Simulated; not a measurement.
CW (charge −1): geometry relaxation

- system: CW, charge −1, multiplicity 4
- method: UKS PBE-D4/def2-SVPD

The geometry comes from this level: GFN2-xTB. Figures and captions count atoms from 1; the log counts them from 0 in places.

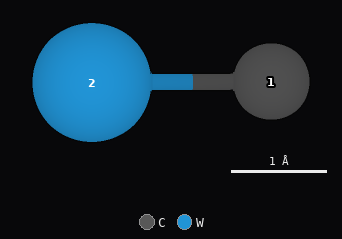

The structure as given in the input (ball-and-stick view, seen on its broad side; atoms are numbered from 1 in the order of the input). Sticks mark near contacts. Bond lengths as drawn: C–W 1.89 Å.

Input:
```yaml
crystal:
  periodic: [false, false, false]
  atoms:
    - { symbol: C, position_ang: [0.0, 0.0, 0.0] }
    - { symbol: W, position_ang: [0.0, 0.0, 1.89472] }
magnetization:
  spin_polarized: true
  initial_magnetization: 3
total_charge: -1
basis:
  gaussian: { orbitals: def2-SVPD }
hamiltonian:
  xc: pbe
  dispersion: d4
relax:
  f_tol: 0.03
  max_steps: 200
```

Run on 2 threads of Arm Neoverse V1, 112 GiB of memory available, shared host.

Run as:
```bash
dft run input.yaml --threads 2 --pin off --max-ram 5120MiB --backend cpu --events-out ev --progress --plain --runs-dir out
```

What the program printed:
```
The last accepted step is kept in [file] (removed where the run ends without a failure and the disk answers)
Engine: dft, aarch64-unknown-linux-gnu
Functional definition: PBE
  parameter kappa = 0.804
  parameter beta = 0.06672455060314922
  exchange = pbe_x(kappa = kappa, mu = beta*pi^2/3)
  correlation = pbe_c(beta = beta)
485 factors; their error is unknown
mean field evaluation 1: about -2849.6652 eV, gradient 3.7e1 eV
mean field evaluation 2: about -2731.2321 eV, gradient 1.2e2 eV
mean field evaluation 4: about -2855.6088 eV, gradient 1.3e1 eV
mean field evaluation 8: about -2856.6353 eV, gradient 1.5e-1 eV
mean field evaluation 16: about -2856.6101 eV, gradient 1.0e-3 eV
mean field evaluation 32: about -2854.6862 eV, gradient 1.1e1 eV
mean field evaluation 64: about -2856.2618 eV, gradient 6.8e0 eV
mean field evaluation 96: about -2856.5824 eV, gradient 2.0e0 eV
mean field -2856.61011058 eV, -104.9784852838 hartree, gradient 7.9e-6 eV, S^2 3.866856; 14 other end points of the search recorded, 0 dependent functions left out
the calculation of the forces begins
reference -2856.61013819 eV, -104.9784862985 hartree; 12, 9 occupied and 43, 46 virtual orbitals, 485 factors
relax step   1: F+E_penalty+E_count = -2856.65912840 eV  Δ(F+E_penalty+E_count) = +0.000e0 eV  max|allowed force component| = 3.388e0 eV/Å  Δτ_max = 0.0000 Å  (392 SCF iters, accepted)
these checks for a lower state are left out or cut short: starts, cluster_reference, orbital_swaps, neighbouring_geometries, increment
485 factors; their error is unknown
mean field evaluation 128: about -2856.8375 eV, gradient 2.1e-5 eV
mean field -2856.83751365 eV, -104.9868421928 hartree, gradient 2.1e-5 eV, S^2 3.817497; 0 other end points of the search recorded, 0 dependent functions left out
the calculation of the forces begins
reference -2856.83754128 eV, -104.9868432081 hartree; 12, 9 occupied and 43, 46 virtual orbitals, 485 factors
relax step   2: F+E_penalty+E_count = -2856.88695035 eV  Δ(F+E_penalty+E_count) = -2.278e-1 eV  max|allowed force component| = 4.695e-1 eV/Å  Δτ_max = 0.0550 Å  (45 SCF iters, accepted)
these checks for a lower state are left out or cut short: starts, cluster_reference, orbital_swaps, neighbouring_geometries, increment
485 factors; their error is unknown
mean field -2856.84052240 eV, -104.9869527620 hartree, gradient 2.1e-5 eV, S^2 3.813737; 0 other end points of the search recorded, 0 dependent functions left out
the calculation of the forces begins
reference -2856.84055009 eV, -104.9869537796 hartree; 12, 9 occupied and 43, 46 virtual orbitals, 485 factors
relax step   3: F+E_penalty+E_count = -2856.89002304 eV  Δ(F+E_penalty+E_count) = -3.073e-3 eV  max|allowed force component| = 5.773e-2 eV/Å  Δτ_max = 0.0074 Å  (40 SCF iters, accepted)
these checks for a lower state are left out or cut short: starts, cluster_reference, orbital_swaps, neighbouring_geometries, increment
485 factors; their error is unknown
mean field -2856.84057432 eV, -104.9869546702 hartree, gradient 1.1e-5 eV, S^2 3.814115; 0 other end points of the search recorded, 0 dependent functions left out
the calculation of the forces begins
reference -2856.84060201 eV, -104.9869556876 hartree; 12, 9 occupied and 43, 46 virtual orbitals, 485 factors
relax step   4: F+E_penalty+E_count = -2856.89006806 eV  Δ(F+E_penalty+E_count) = -4.502e-5 eV  max|allowed force component| = 3.317e-4 eV/Å  Δτ_max = 0.0008 Å  (38 SCF iters, accepted)
485 factors; their error is unknown
mean field evaluation 160: about -2856.8406 eV, gradient 4.7e-3 eV
mean field evaluation 192: about -2855.2718 eV, gradient 1.1e-3 eV
mean field evaluation 224: about -2851.7566 eV, gradient 1.7e1 eV
mean field evaluation 256: about -2856.5047 eV, gradient 1.5e0 eV
```

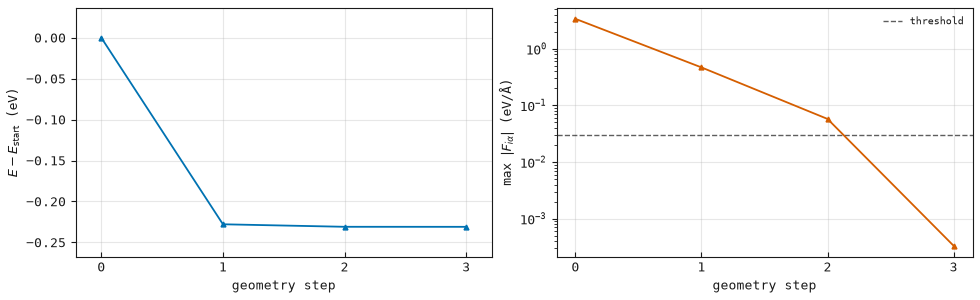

Progress of the relaxation, step by step (the first geometry is step 0 here and step 1 in the log).

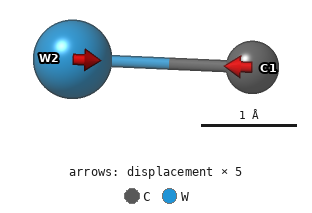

The starting structure with the displacements as red arrows, magnified 5 times (ball-and-stick view, seen at a tilt). The two geometries are laid on each other by the best rigid fit. The largest moves after the best rigid fit, 0.062 Å, are those of C1 and W2. Largest moves by element: C 0.062 Å, W 0.062 Å. Among the contacts that change: C1–W2 1.895 → 1.771 Å. Over 3 geometry steps the energy falls by 0.231 eV. Largest force component: 3.4 eV/Å at the start, 0.00033 eV/Å at the end. (Atoms are counted from 1 in the order of the input.)

```
mean field -2856.84057432 eV, -104.9869546702 hartree, gradient 1.1e-5 eV, S^2 3.814115; 11 other end points of the search recorded, 0 dependent functions left out
the calculation of the forces begins
reference -2856.84060201 eV, -104.9869556876 hartree; 12, 9 occupied and 43, 46 virtual orbitals, 485 factors
Total energy: -2856.89009575 eV, -104.9887745491 hartree
Atom 0 at    -0.000000    -0.000000     0.061614 Å, force    -0.000000    -0.000000     0.000332 eV/Å
Atom 1 at     0.000000     0.000000     1.833106 Å, force     0.000000     0.000000    -0.000332 eV/Å
Dipole moment:    -0.000000    -0.000000     0.948461 e Å
```

Trajectory as extended XYZ (Å, eV, eV/Å), 4 frames, from step=1 to step=4:
```
2
Properties=species:S:1:pos:R:3:forces:R:3 step=1 energy=-2856.65913
C     0.0000    0.0000    0.0000    0.0000   0.0000   3.3876
W     0.0000    0.0000    1.8947    0.0000   0.0000  -3.3876
2
Properties=species:S:1:pos:R:3:forces:R:3 step=2 energy=-2856.88695
C     0.0000    0.0000    0.0550    0.0000   0.0000   0.4695
W     0.0000    0.0000    1.8397    0.0000   0.0000  -0.4695
2
Properties=species:S:1:pos:R:3:forces:R:3 step=3 energy=-2856.89002
C     0.0000    0.0000    0.0624    0.0000   0.0000  -0.0577
W     0.0000    0.0000    1.8323    0.0000   0.0000   0.0577
2
Properties=species:S:1:pos:R:3:forces:R:3 step=4 energy=-2856.89007
C     0.0000    0.0000    0.0616    0.0000   0.0000   0.0003
W     0.0000    0.0000    1.8331    0.0000   0.0000  -0.0003
```

Results in brief:

| quantity | value |
| --- | --- |
| outcome | converged |
| total energy | −2856.8901 eV |
| mean-field energy | −2856.8406 eV |
| ⟨S²⟩ | 3.814 |
| SCF solution under orbital rotations | stable |
| largest force (length of the vector) at the end | under 0.001 eV/Å |
| wall time | 18 s (CPU time 34 s) |
| peak memory | 0.13 GiB |
